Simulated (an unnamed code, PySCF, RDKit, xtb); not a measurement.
**C2H4BNa: a search for the lowest isomer**

Given the formula C2H4BNa and nothing else, which arrangement of the atoms is the most stable in the gas at 298.15 K, and what are its properties?

Plan: many cheap relaxations first (GFN2-xTB), then density-functional screening, relaxation at B3LYP-D3(BJ)/def2-SVP, vibrations and a final energy. The numbers are computed, not measured.

4 further runs of the same task are left out: 4 set aside as unsound or not needed.

**1. Drawing up candidates**

A program enumerates the bonding patterns with one Lewis structure each (two rings at most, one unusual centre or charged pair), with their diastereomers. O–O, O–halogen and N–halogen bonds and N–N–N chains are not drawn. That gives 53 candidates.

c018 B=[CH][Na-][CH2+]; c021 [CH]C[BH][Na]; c023 [Na][C@@H]1[BH2-][CH+]1; c082 C/[BH-]=[C+]\[Na]; c084 [BH+][Na-][CH]=C; c119 [B][C@H](C)[Na] (triplet); c151 [CH]C[BH][Na] (triplet); c166 C[C@@H]1[B+][Na-]1; c173 [B+]1C[CH2][Na-]1; c203 C/B=[CH]/[Na]; c235 [B]C[CH2][Na]; c282 [CH+]=[BH-][CH2][Na]; c286 C=[C+][BH2-][Na]; c288 C[C+]1[BH][Na-]1; c292 [BH3-]/[C+]=[CH]/[Na]; c301 B[C](=C)[Na]; c310 C[B]1[CH+][Na-]1; c315 B/C=[CH]\[Na]; c333 B=C[CH2][Na]; c347 B[C@H]([CH])[Na]; c368 B=[C+][Na-][CH3]; c388 B1[CH+][Na-][CH2]1; c395 C/[BH-]=[C+]/[Na]; c413 [BH2-]=[C+][CH2][Na]; c414 [Na][C@@H]1BC1; c466 C=C[B+][NaH-]; c506 C/C=[B]\[Na]; c530 [B][C@H](C)[Na]; c558 C/B=[CH]\[Na]; c591 [CH+]=[B-](C)[Na]; c629 [BH]1C[CH+][Na-]1; c630 C/[C+]=[BH-]/[Na]; c639 [B]C[CH2][Na] (triplet); c652 C=C[BH][Na]; c682 C=[B-]([CH2+])[Na]; c732 [BH2][Na-][C+]=C; c747 [Na][B@@H-]1[CH+]C1; c748 C=B[CH2][Na]; c753 B[C+]1[CH2][Na-]1; c787 B[C@@H]1[CH+][Na-]1; and 13 more.

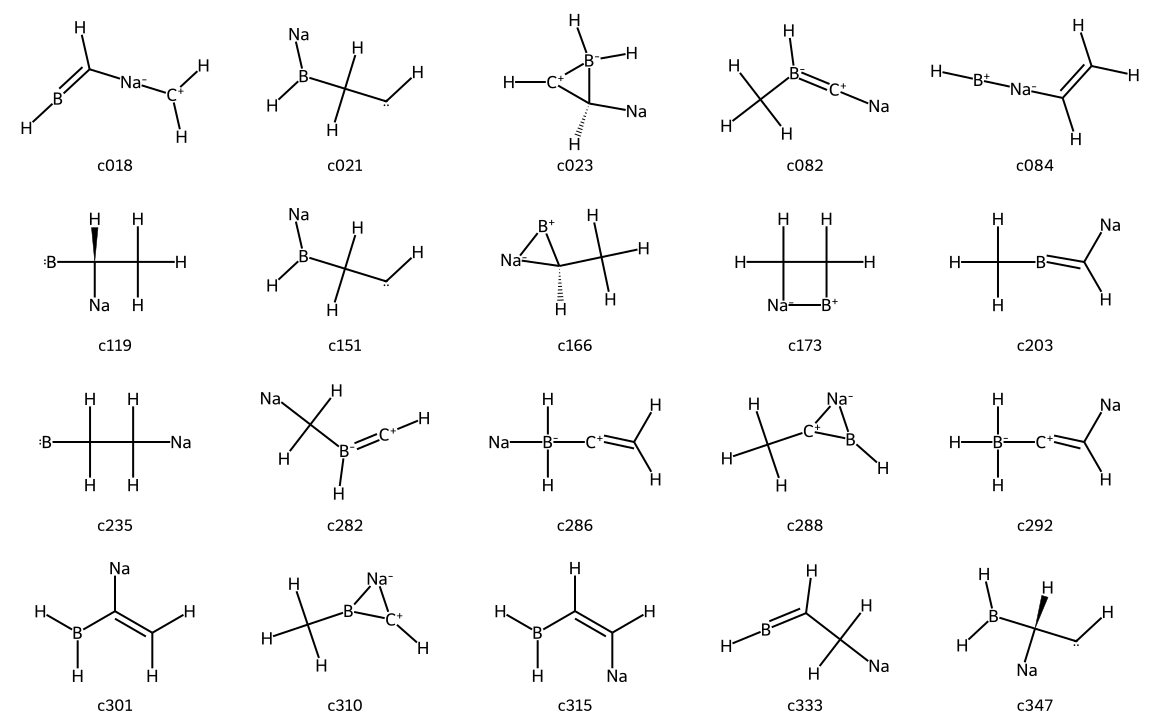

Structural formulas of the candidates (the first 20).

Candidates are built by distance geometry, with a force field where one applies, in up to four conformers (letters a to d). 16 starts with atoms placed at random are added, to find patterns that the rules miss.

**2. Search with GFN2-xTB**

All 76 starts are relaxed the same way. One of them, c875 (atoms placed at random), in full:

Input file start.xyz:

```xyz
8
c875
C     -1.257180     0.457480    -1.639030
C      1.804670     1.151050     0.651890
B      1.096110    -1.481170    -0.054230
Na    -1.220540    -0.192810     0.368840
H     -0.233070    -0.963450    -0.875090
H      1.105640     0.703760     1.297010
H      0.442570    -1.736140     1.477210
H     -1.233550     1.392050    -0.312380
```

Started as:

```bash
$ xtb start.xyz --gfn 2 --opt
```

The log of the run, shortened:

```text
* xtb version 6.7.1
[...]
          :  # basis functions                  20          :
[...]
          :  # electrons                        16          :
[...]
          :  Hamiltonian                  GFN2-xTB          :
[...]
          :  net charge                          0          :
          :  unpaired electrons                  0          :
[...]
   *** convergence criteria satisfied after 59 iterations ***
[...]
   *** GEOMETRY OPTIMIZATION CONVERGED AFTER 47 ITERATIONS ***
[...]
   *** convergence criteria satisfied after 3 iterations ***
[...]
         ::                     SUMMARY                     ::
         :::::::::::::::::::::::::::::::::::::::::::::::::::::
         :: total energy              -7.666894143428 Eh    ::
         :: gradient norm              0.000326155217 Eh/a0 ::
         :: HOMO-LUMO gap              1.234033089019 eV    ::
         ::.................................................::
         :: SCC energy                -7.788626496552 Eh    ::
         :: -> isotropic ES            0.068035692907 Eh    ::
         :: -> anisotropic ES          0.006281582042 Eh    ::
         :: -> anisotropic XC          0.004615313914 Eh    ::
         :: -> dispersion             -0.003223348618 Eh    ::
         :: repulsion energy           0.121732353124 Eh    ::
         :: add. restraining           0.000000000000 Eh    ::
         :: total charge               0.000000000000 e     ::
         :::::::::::::::::::::::::::::::::::::::::::::::::::::
[...]
         8        2.0000           -0.2818376              -7.6692 (HOMO)
         9                         -0.2364877              -6.4352 (LUMO)
[...]
          | TOTAL ENERGY               -7.666894143428 Eh   |
          | GRADIENT NORM               0.000326155217 Eh/α |
          | HOMO-LUMO GAP               1.234033089019 eV   |
           -------------------------------------------------
[...]
```

**3. What the search left**

74 of the 76 relaxations converged; 43 ended on a minimum already found. 31 distinct structures remain, the lowest 22 here:

| label | start | SMILES after | spin | energy (kcal/mol) | note |
| --- | --- | --- | --- | --- | --- |
| c868 | random and drawn | [CH][C]1[BH]23[H][Na]12[H]3 ‡ | singlet | 0.0 |  |
| c935 | random | [BH2][C]([CH])[NaH] ‡ | singlet | 4.9 |  |
| c301a | drawn | [CH2][C]1[BH2][Na]1 ‡ | singlet | 6.1 | bonds changed |
| c844a | drawn | [CH3][C]1[BH][Na]1 ‡ | singlet | 17.1 | bonds changed |
| c288a | drawn | [CH3][C]1[BH][Na]1 ‡ | singlet | 17.5 |  |
| c315a | drawn | [H]1[BH][CH][CH][Na]1 ‡ | singlet | 18.5 | bonds changed |
| c816b | drawn and random | [H]1[BH2]2[CH][C][Na]12 ‡ | singlet | 21.5 | bonds changed |
| c789a | drawn | B/C=[CH]/[Na] | singlet | 21.8 |  |
| c023a | drawn | [H]1[BH]23[CH]4[CH]2[Na]143 ‡ | singlet | 21.9 | bonds changed |
| c082a | drawn and random | [CH3][B]1[CH][Na]1 ‡ | singlet | 22.1 | bonds changed |
| c591a | drawn | [CH3][B]1[CH][Na]1 ‡ | singlet | 22.2 | bonds changed |
| c748a | drawn | [CH2][B]1[CH2][Na]1 ‡ | singlet | 22.6 | bonds changed |
| c836 | random and drawn | [CH2]1[BH]2[Na][CH]12 ‡ | singlet | 23.1 |  |
| c895a | drawn and random | [Na][B]1CC1 | singlet | 26.5 |  |
| c084a | drawn | C=C[BH][Na] | singlet | 26.7 | bonds changed |
| c652a | drawn | C=C[BH][Na] | singlet | 26.7 |  |
| c530a | drawn | [CH3][CH][B][Na] ‡ | singlet | 31.6 | bonds changed |
| c936a | drawn | [BH2]1[CH][CH][Na]1 ‡ | triplet | 59.2 | bonds changed |
| c309 | random | [CH2][B]1[CH][NaH]1 ‡ | singlet | 60.5 |  |
| c395a | drawn | C/[BH-]=[C+]/[Na] | singlet | 61.9 |  |
| c151b | drawn | [Na]<-[BH]1[CH]C1 | triplet | 68.5 | bonds changed |
| c907a | drawn | [Na][C+]1[BH2-]C1 | triplet | 69.2 | bonds changed |

‡ marks the bonded skeleton alone, with all bonds drawn single: no Lewis structure was assigned that passes a check against the bond lengths.

GFN2-xTB has no spin polarisation, so it can't rank spin states and is rough for open shells.

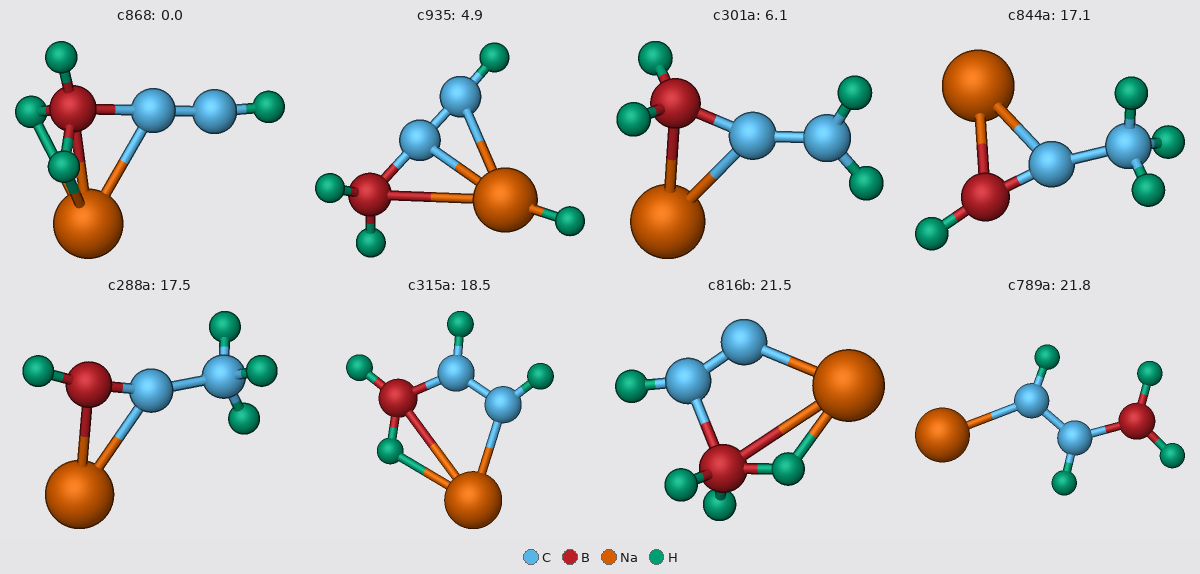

The 8 lowest minima that did not fall apart, with their GFN2-xTB energies in kcal/mol.

**4. Second filter: single points**

A choice of the minima (the low ones first, few conformers of a pattern, up to a cap) and the lowest that fell apart get a single point at r2SCAN-D4/def2-SVP on the tight-binding geometry, and one at HF/STO-3G for comparison. The lowest singlets are also tried as triplets at the same geometry (label ending in t). The first, c868:

Input file input.yaml:

```yaml
basis:
  gaussian:
    orbitals: def2-SVP
crystal:
  periodic: [false, false, false]
  atoms:
    - {symbol: C, position_ang: [-1.431648, 0.881942, 0.821281]}
    - {symbol: C, position_ang: [-0.813301, 0.207176, 0.038211]}
    - {symbol: B, position_ang: [-0.014329, -0.677316, -0.993079]}
    - {symbol: Na, position_ang: [0.866951, 1.384691, -1.242306]}
    - {symbol: H, position_ang: [-0.150342, -1.832525, -0.789357]}
    - {symbol: H, position_ang: [-0.373646, -0.377615, -2.138405]}
    - {symbol: H, position_ang: [1.254409, -0.377607, -0.852745]}
    - {symbol: H, position_ang: [-2.027074, 1.384795, 1.536399]}
hamiltonian:
  xc: {name: r2SCAN}
  dispersion: d4
scf:
  lower_state_search: off
```

Started as:

```bash
$ dft run input.yaml --threads 1 --pin off --max-ram 2610MiB --events-out events.jsonl --progress --plain --runs-dir runs
```

The log of the run, shortened:

```text
Warning: RAYON_NUM_THREADS=1 ignored (pool sized by the plan → 1); use --threads N
Functional definition: r2SCAN
  name "r2SCAN"
[...]
877 factors; their error is unknown
[...]
mean field -7223.92065723 eV, -265.4741876041 hartree, gradient 3.2e-6 eV, S^2 0.000000; 0 other end points of the search recorded, 0 dependent functions left out
reference -7223.92067199 eV, -265.4741881463 hartree; 16, 16 occupied and 61, 61 virtual orbitals, 877 factors
Total energy: -7223.95214837 eV, -265.4753448819 hartree
Checks for a lower state left out: stability, starts, cluster_reference, orbital_swaps, neighbouring_geometries, increment
```

Wall time 2.7 s (1 thread of Arm Neoverse V1, shared host).

Relative energies in kcal/mol, each column from its lowest structure that stays in one piece:

| label | SMILES | spin | GFN2-xTB | HF/STO-3G | r2SCAN-D4/def2-SVP |
| --- | --- | --- | --- | --- | --- |
| c748a | [CH2][B]1[CH2][Na]1 ‡ | singlet | 22.6 | 27.5 | 0.0 |
| c868 | [CH][C]1[BH]23[H][Na]12[H]3 ‡ | singlet | 0.0 | 0.0 | 1.6 |
| c591a | [CH3][B]1[CH][Na]1 ‡ | singlet | 22.2 | 29.5 | 2.9 |
| c082a | [CH3][B]1[CH][Na]1 ‡ | singlet | 22.1 | 28.8 | 2.9 |
| c301a | [CH2][C]1[BH2][Na]1 ‡ | singlet | 6.1 | 19.3 | 5.2 |
| c844a | [CH3][C]1[BH][Na]1 ‡ | singlet | 17.1 | 34.7 | 12.5 |
| c288a | [CH3][C]1[BH][Na]1 ‡ | singlet | 17.5 | 35.4 | 12.6 |
| c023a | [H]1[BH]23[CH]4[CH]2[Na]143 ‡ | singlet | 21.9 | 25.7 | 17.7 |
| c315a | [H]1[BH][CH][CH][Na]1 ‡ | singlet | 18.5 | 25.1 | 18.4 |
| c836 | [CH2]1[BH]2[Na][CH]12 ‡ | singlet | 23.1 | 29.1 | 19.3 |
| c789a | B/C=[CH]/[Na] | singlet | 21.8 | 30.3 | 24.7 |
| c816b | [H]1[BH2]2[CH][C][Na]12 ‡ | singlet | 21.5 | 29.5 | 34.9 |
| c591at | [CH3][B]1[CH][Na]1 ‡ | triplet | – | – | 61.5 |
| c748at | [CH2][B]1[CH2][Na]1 ‡ | triplet | – | – | 64.0 |
| c935 | [BH2][C]([CH])[NaH] ‡ | singlet | 4.9 | 107.6 | 70.0 |
| c868t | [CH][C]1[BH]23[H][Na]12[H]3 ‡ | triplet | – | – | 110.4 |
| c100 | [B]1[C][Na]1.[CH4] ‡ | singlet | 103.3 | 178.0 | 125.0 |

‡ marks the bonded skeleton alone, with all bonds drawn single: no Lewis structure was assigned that passes a check against the bond lengths.

**5. Relaxing the best candidates**

6 candidates are relaxed at B3LYP-D3(BJ)/def2-SVP (chosen among the lowest in one piece). The first, c748a:

Input file input.yaml:

```yaml
crystal:
  periodic: [false, false, false]
  atoms:
    - symbol: C
      position_ang: [-1.254798, 3.024182, 0.052312]
    - symbol: C
      position_ang: [0.399461, 0.901553, -0.913614]
    - symbol: B
      position_ang: [-0.417041, 1.991859, -0.401985]
    - symbol: Na
      position_ang: [1.697699, 2.050046, 0.732641]
    - symbol: H
      position_ang: [-0.996929, 3.775013, 0.797788]
    - symbol: H
      position_ang: [-2.261708, 3.166647, -0.318838]
    - symbol: H
      position_ang: [0.238861, -0.127993, -0.601959]
    - symbol: H
      position_ang: [0.869846, 0.950403, -1.892449]
basis:
  gaussian:
    orbitals: def2-SVP
hamiltonian:
  xc: {name: B3LYP}
  dispersion: d3bj
scf:
  lower_state_search: off
relax:
  f_tol: 0.003
```

Started as:

```bash
$ dft run input.yaml --threads 1 --pin off --max-ram 2610MiB --events-out events.jsonl --progress --plain --runs-dir runs
```

The log of the run, shortened:

```text
Warning: RAYON_NUM_THREADS=1 ignored (pool sized by the plan → 1); use --threads N
[...]
Functional definition: B3LYP
  name "B3LYP"
[...]
855 factors; integrals over basis functions are off by at most 3.7e-4 eV
[...]
mean field -7227.26284197 eV, -265.5970106276 hartree, gradient 8.0e-6 eV, S^2 0.000000; 0 other end points of the search recorded, 0 dependent functions left out
[...]
Atom 4 at    -0.627606     3.948031     0.338995 Å, force    -0.000180     0.000463     0.000403 eV/Å
Atom 5 at    -2.220802     3.067042     0.189271 Å, force     0.000194    -0.000388    -0.000134 eV/Å
Atom 6 at     0.561481    -0.005303    -0.510928 Å, force     0.000332    -0.000091    -0.000277 eV/Å
Atom 7 at     0.775740     0.838635    -2.116790 Å, force    -0.000164     0.000228     0.000376 eV/Å
Dipole moment:     0.860765     0.023246     1.096059 e Å
Checks for a lower state left out: stability, starts, cluster_reference, orbital_swaps, neighbouring_geometries, increment
```

It took 38 s on 1 thread of Arm Neoverse V1, shared host.

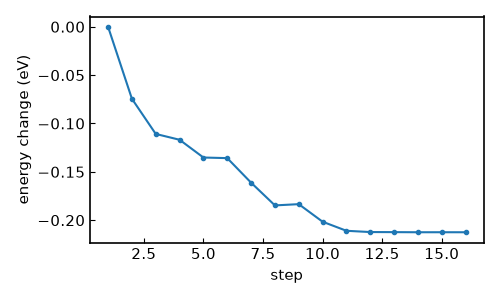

Energy along the run, all evaluated steps.

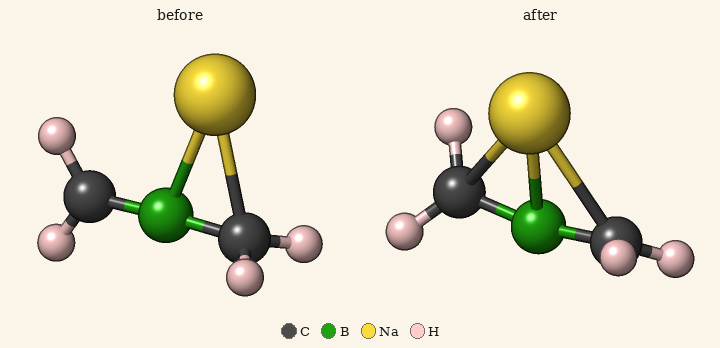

Before and after, at one scale.

After the run. Bond lengths: C1–B3 1.434 Å, C2–B3 1.434 Å, B3–Na4 2.378 Å, C1–H5 1.101 Å, C1–H6 1.096 Å, C2–H7 1.101 Å, C2–H8 1.096 Å. Angles: C1–B3–C2 164.7°, C1–B3–Na4 82.3°, C2–B3–Na4 82.3°, B3–C1–H5 122.5°, B3–C1–H6 123.0°, B3–C2–H7 122.5°, B3–C2–H8 123.0°, H5–C1–H6 112.5°, H7–C2–H8 112.5°.

**6. Ranking at B3LYP-D3(BJ)/def2-SVP**

```csv
label,spin,r2SCAN-D4/def2-SVP (kcal/mol),"B3LYP-D3(BJ)/def2-SVP, relaxed (kcal/mol)",time,note
c748a,singlet,0.0,0.0,38 s,rearranged to [CH2]1[B]2[CH2][Na]12 ‡
c868,singlet,1.6,0.2,17 s,
c301a,singlet,5.2,3.5,69 s,rearranged to [CH2][C]1[BH]2[H][Na]21 ‡
c082a,singlet,2.9,6.1,44 s,same minimum as c591a
c591a,singlet,2.9,6.2,18 s,
c844a,singlet,12.5,14.0,19 s,
```

‡ marks the bonded skeleton alone, with all bonds drawn single: no Lewis structure was assigned that passes a check against the bond lengths.

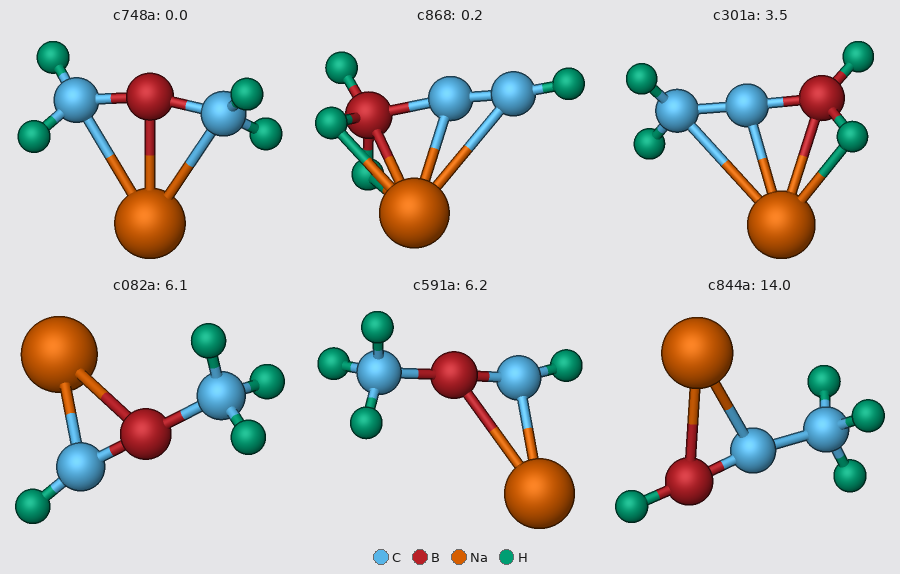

The relaxed structures, with energies at B3LYP-D3(BJ)/def2-SVP in kcal/mol.

**7. Are they minima? Harmonic frequencies**

The lowest few in one piece go on as finalists (c844a drops out). Harmonic vibrations at B3LYP-D3(BJ)/def2-SVP test each finalist and give the zero-point energy and the thermal terms. The first, c748a:

Input file input.yaml:

```yaml
crystal:
  periodic: [false, false, false]
  atoms:
    - {symbol: C, position_ang: [-1.132238, 3.004420, 0.079303]}
    - {symbol: C, position_ang: [0.409428, 0.920620, -1.087180]}
    - {symbol: B, position_ang: [-0.479586, 1.959295, -0.654360]}
    - {symbol: Na, position_ang: [0.988975, 1.998970, 1.215585]}
    - {symbol: H, position_ang: [-0.627606, 3.948031, 0.338995]}
    - {symbol: H, position_ang: [-2.220802, 3.067042, 0.189271]}
    - {symbol: H, position_ang: [0.561481, -0.005303, -0.510928]}
    - {symbol: H, position_ang: [0.775740, 0.838635, -2.116790]}
basis:
  gaussian:
    orbitals: def2-SVP
hamiltonian:
  xc: {name: B3LYP}
  dispersion: d3bj
scf:
  lower_state_search: "off"
phonons: {}
```

Started as:

```bash
$ dft run input.yaml --threads 1 --pin off --max-ram 2610MiB --events-out events.jsonl --progress --plain --runs-dir runs
```

The log of the run, shortened:

```text
Warning: RAYON_NUM_THREADS=1 ignored (pool sized by the plan → 1); use --threads N
[... 2 set-up lines as earlier in the session ...]
[...]
854 factors; integrals over basis functions are off by at most 3.6e-4 eV
[...]
mean field -7227.48113226 eV, -265.6050326480 hartree, gradient 9.6e-6 eV, S^2 0.000000; 0 other end points of the search recorded, 0 dependent functions left out
[...]
Atom 6 at     0.561481    -0.005303    -0.510928 Å, force     0.000331    -0.000066    -0.000293 eV/Å
Atom 7 at     0.775740     0.838635    -2.116790 Å, force    -0.000167     0.000214     0.000380 eV/Å
Dipole moment:     0.860767     0.023246     1.096056 e Å
Vibrations: 138.99 243.03 263.59 312.77 435.68 664.59 699.86 735.53 818.92 850.39 922.15 1353.74 1397.43 1679.04 3079.51 3079.76 3168.03 3168.69 cm⁻¹, zero-point energy 1.426545 eV
Checks for a lower state left out: stability, starts, cluster_reference, orbital_swaps, neighbouring_geometries, increment
```

Run time: 94 s. Hardware: 1 thread of Arm Neoverse V1, shared host.

**8. c591a is a saddle point: moving off it**

The lowest mode of c591a is imaginary, 24i cm⁻¹. The structure is pushed 0.25 Å along it and relaxed again.

Input file input.yaml:

```yaml
basis:
  gaussian:
    orbitals: def2-SVP
crystal:
  periodic: [false, false, false]
  atoms:
    - {symbol: C, position_ang: [2.803185, -0.800283, -1.344976]}
    - {symbol: C, position_ang: [0.283093, -1.483196, -0.094605]}
    - {symbol: B, position_ang: [1.628185, -1.109805, -0.769255]}
    - {symbol: Na, position_ang: [3.941757, -1.785533, 0.381418]}
    - {symbol: H, position_ang: [3.566681, -0.429308, -1.999591]}
    - {symbol: H, position_ang: [0.390113, -2.288662, 0.709413]}
    - {symbol: H, position_ang: [-0.441803, -1.900568, -0.868305]}
    - {symbol: H, position_ang: [-0.210049, -0.592454, 0.393996]}
scf:
  lower_state_search: "off"
hamiltonian:
  xc: {name: B3LYP}
  dispersion: d3bj
relax:
  f_tol: 0.003
```

Started as:

```bash
$ dft run input.yaml --threads 1 --pin off --max-ram 2610MiB --events-out events.jsonl --progress --plain --runs-dir runs
```

The log of the run, shortened:

```text
Warning: RAYON_NUM_THREADS=1 ignored (pool sized by the plan → 1); use --threads N
[...]
[... 2 set-up lines as earlier in the session ...]
[...]
854 factors; integrals over basis functions are off by at most 2.7e-4 eV
[...]
mean field -7227.16274801 eV, -265.5933322423 hartree, gradient 3.0e-6 eV, S^2 0.000000; 0 other end points of the search recorded, 0 dependent functions left out
[...]
Atom 4 at     3.579807    -0.683587    -2.112587 Å, force    -0.000214     0.000076    -0.000320 eV/Å
Atom 5 at     0.236625    -2.535576     0.331563 Å, force    -0.000030     0.000148    -0.000037 eV/Å
Atom 6 at    -0.540181    -1.452114    -0.832027 Å, force     0.000078    -0.000009     0.000214 eV/Å
Atom 7 at     0.033623    -0.807393     0.712872 Å, force    -0.000063    -0.000166    -0.000081 eV/Å
Dipole moment:     0.852137    -0.150596     1.101042 e Å
Checks for a lower state left out: stability, starts, cluster_reference, orbital_swaps, neighbouring_geometries, increment
```

Wall time 1.8 min (1 thread of Arm Neoverse V1, shared host).

The energy changes by -0.04 kcal/mol.

**9. Thermal terms of the finalists**

At 298.15 K and 1 atm, ideal gas, rigid rotor and harmonic oscillator:

| label | SMILES | spin | point group | lowest mode (cm⁻¹) | zero-point (kcal/mol) | G − E (kcal/mol) |
| --- | --- | --- | --- | --- | --- | --- |
| c748a | [CH2]1[B]2[CH2][Na]12 ‡ | singlet | C2 | 139 | 32.9 | 15.2 |
| c868 | [CH][C]1[BH]23[H][Na]12[H]3 ‡ | singlet | Cs | 153 | 30.7 | 13.2 |
| c301a | [CH2][C]1[BH]2[H][Na]21 ‡ | singlet | C1 | 63 | 31.6 | 13.1 |
| c591a | [CH3][B]1[CH][Na]1 ‡ | singlet | Cs | 26 | 33.3 | 14.3 |

Chiral structures get −RT ln 2 for their mirror image.

‡ marks the bonded skeleton alone, with all bonds drawn single: no Lewis structure was assigned that passes a check against the bond lengths.

(Continued in part 2 of 2.)
